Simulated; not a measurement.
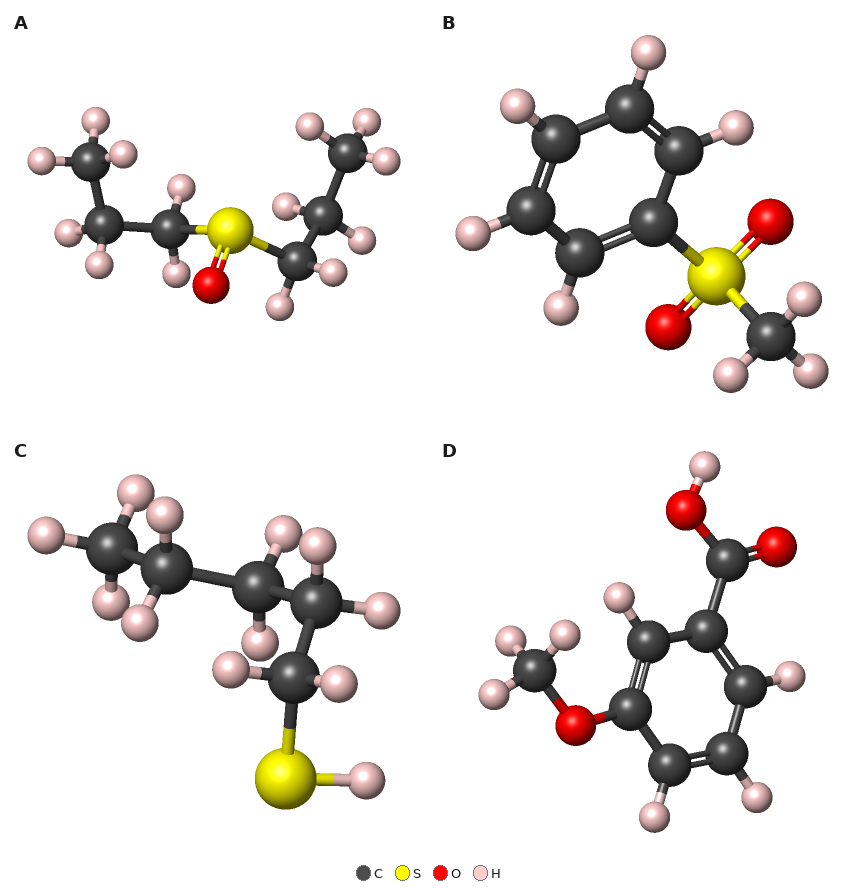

```sh
dft run in.yaml --threads 4 --pin off --events-out ev --progress --plain --max-ram 66560MiB --backend cuda --devices 0, --max-vram 37GiB
```

```yaml
crystal:
  periodic: [false, false, false]
  atoms:
    - {symbol: C, position_ang: [1.335567, -1.968631, -1.211874]}
    - {symbol: S, position_ang: [1.392821, -0.201680, -1.321757]}
    - {symbol: O, position_ang: [2.675755, 0.222330, -0.832396]}
    - {symbol: O, position_ang: [0.951731, 0.165790, -2.639173]}
    - {symbol: C, position_ang: [0.162017, 0.320494, -0.163697]}
    - {symbol: C, position_ang: [-1.144436, 0.495747, -0.595612]}
    - {symbol: C, position_ang: [-2.106393, 0.896707, 0.317358]}
    - {symbol: C, position_ang: [-1.756645, 1.118790, 1.642045]}
    - {symbol: C, position_ang: [-0.444057, 0.949538, 2.060285]}
    - {symbol: C, position_ang: [0.525540, 0.548854, 1.155319]}
    - {symbol: H, position_ang: [0.343278, -2.314887, -1.496689]}
    - {symbol: H, position_ang: [1.585075, -2.274280, -0.197002]}
    - {symbol: H, position_ang: [2.083847, -2.336545, -1.915349]}
    - {symbol: H, position_ang: [-1.387786, 0.338936, -1.639446]}
    - {symbol: H, position_ang: [-3.129653, 1.044050, -0.007251]}
    - {symbol: H, position_ang: [-2.511587, 1.435508, 2.352479]}
    - {symbol: H, position_ang: [-0.173308, 1.138007, 3.092426]}
    - {symbol: H, position_ang: [1.560834, 0.432771, 1.452134]}
basis:
  gaussian: {orbitals: def2-TZVPP}
hamiltonian: {xc: {name: CAM-B3LYP}, dispersion: d4}
output: {orbitals: {seedname: orbitals}}
```

Question: Which picture belongs to the input above?

Answer: B. The file holds C7H8O2S, `CS(=O)(=O)c1ccccc1`.

Time and hardware: 4 timed runs behind this (inputs of 18 to 22 atoms) took 3.1 to 23 s of wall time each, on 2 to 4 threads of AMD EPYC 7R13, plus one NVIDIA H100 GPU for 3 of the runs. The hosts and some GPUs were shared, and the program was a development build.
